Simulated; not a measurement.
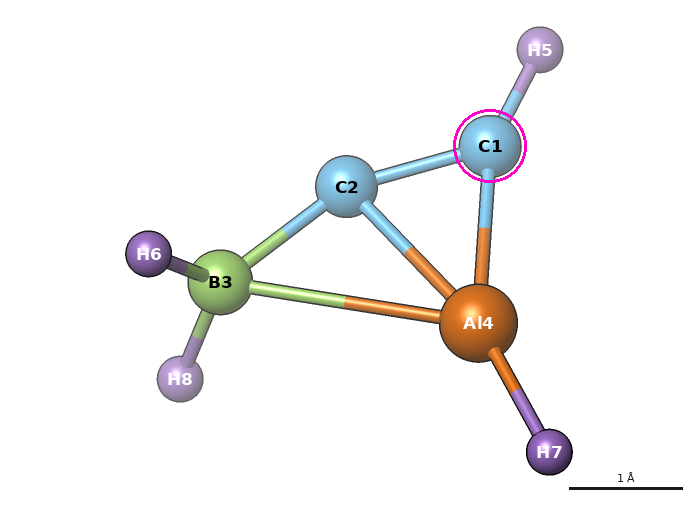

Orthographic view. Distant atoms are faded towards the background colour. The computed structure is the end point of a PBE0-D4/def2-TZVP optimisation. No frequency run is at hand to confirm it as a minimum.

### Name the neighbours of the circled atom.

The circled atom is C1; it is bonded to C2, Al4, H5.

### Of B3 and H8, which is nearer the viewer?

B3; the bond to H8 points away from the viewer, so it looks shorter than its 1.20 Å.

### Which atom is nearest the viewer?

H7, 1.4 Å in front of the mean position.

The PBE0-D4/def2-TZVP run behind this (8 atoms in its input) took 27 s of wall time on 2 threads of Arm Neoverse V2. The host was shared, so the time is rough. The program was a development build.
